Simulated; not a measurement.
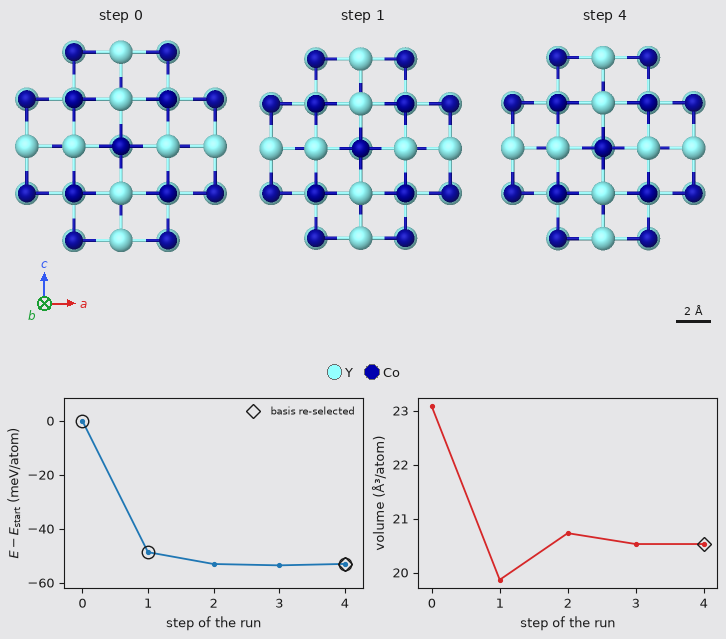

Frames of a relaxation of a crystal of YCo (built on the rock salt_225 type) (coarse preliminary run), marked on the history of the run. The picture is a ball-and-stick view of the conventional cell (4 times the calculation's cell), seen along the b axis. Lengths and directions refer to the drawn axes.

Case: rock salt type (Fm-3m, No. 225).

Level of theory: DFT PBE, scalar-relativistic, plane waves, PAW. Settings: plane-wave cutoff 420 eV; k-point mesh 6 × 6 × 6; occupations gaussian; smearing width 0.1 eV; collinear spin; cell and atoms relaxed; force threshold 0.04 eV/Å; at most 70 steps.

Q: Describe the path.

A: The atoms keep their places relative to the cell (all moves are under 0.005 Å). The volume changes by −11.1 %, with a = b = c 5.694 → 5.476 Å (−3.8 %). Among the contacts that change: Co–Y 2.847 → 2.738 Å. The space group stays Fm-3m (No. 225). The energy falls by 53.0 meV per atom in 3 accepted moves (4 points after the start). All forces vanish by symmetry, so only the cell relaxes. The pressure goes from −5.87 to −0.01 GPa. The SCF was repeated once at an unchanged geometry on a basis and grid sized afresh for the cell, which shifted the energy by 0.5 meV per atom at most. The program noted that the starting moments weren't kept. The run took 5.3 s on 1 thread of AMD EPYC 9B45 (Zen 5), with other jobs on the host, peak memory 0.39 GiB. From step 0 to 1: volume −13.9 %, energy −48.7 meV per atom. From step 1 to 4: volume +3.3 %, energy −4.3 meV per atom.

```tsv
step	E − E(0), meV/atom	pressure, GPa	volume, Å³/atom	note
0	0.00	-5.87	23.080	
1	-48.65	2.51	19.867	
2	-53.04	-0.70	20.731	
3	-53.54	-0.01	20.530	
4	-53.00	-0.01	20.530	same geometry, new basis
```
